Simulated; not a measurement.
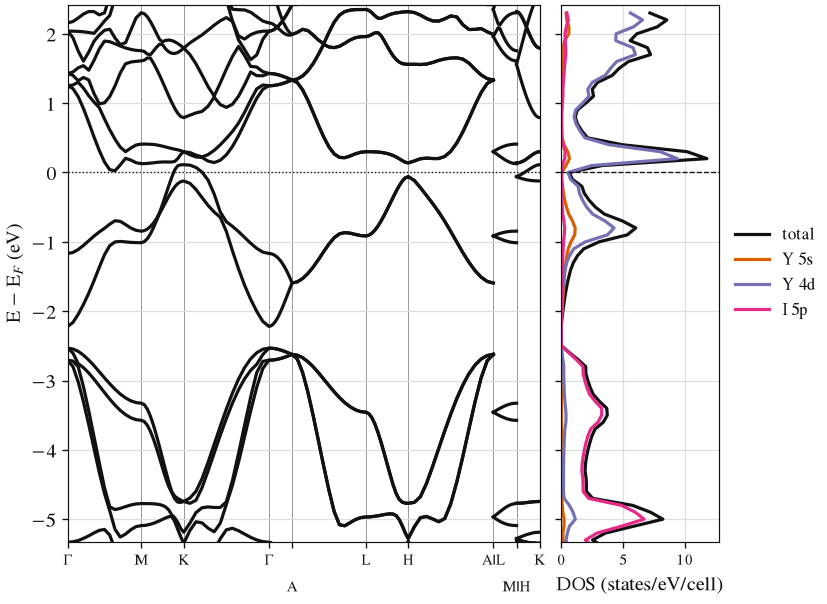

Band structure and density of states. Energies are counted from the Fermi level. The partial curves are projected on Löwdin-orthogonalised atomic shells.

What lattice type does the k path imply?

Answer. A hexagonal (primitive) lattice: the path Γ–M–K–Γ–A–L–H–A|L–M|H–K runs through the special points of its Brillouin zone.

Calculation on YI, space group P6_3mc, 4 atoms in the cell.

Level of theory: DFT PBE, scalar-relativistic, plane waves, PAW, no spin polarisation, 12×12×6 k mesh, 420 eV cutoff.

Is there a gap at the Fermi level?

Answer. A metal: bands cross the Fermi level along this path.

Which levels at K lie nearest to the Fermi level?

Answer. At K the nearest levels lie 0.12 eV below and 0.11 eV above the Fermi level.

Where is the tallest peak in the window, and which states make it?

Answer. The tallest peak in the window is at 0.2 eV; by projected weight it is Y 4d (90 %).

What is the density of states at the Fermi level?

Answer. The density of states at the Fermi level isn't well fixed here: it changes fast, and within 0.3 eV it runs from 0.65 to 12 per eV and cell.

The structure is an invented one, so it need not be a known or stable phase.

Run time: the PBE single point behind this (4 atoms in its input) took 64 s of wall time on one thread of Intel Xeon 6975P-C (Granite Rapids), with a peak memory of 0.76 GiB. Launch command: `dft run input.yaml --threads 1 --pin off --max-ram 2048MiB --backend cpu --events-out ev --progress --plain --runs-dir out`. The host was shared, so the time is rough. The program was a development build.
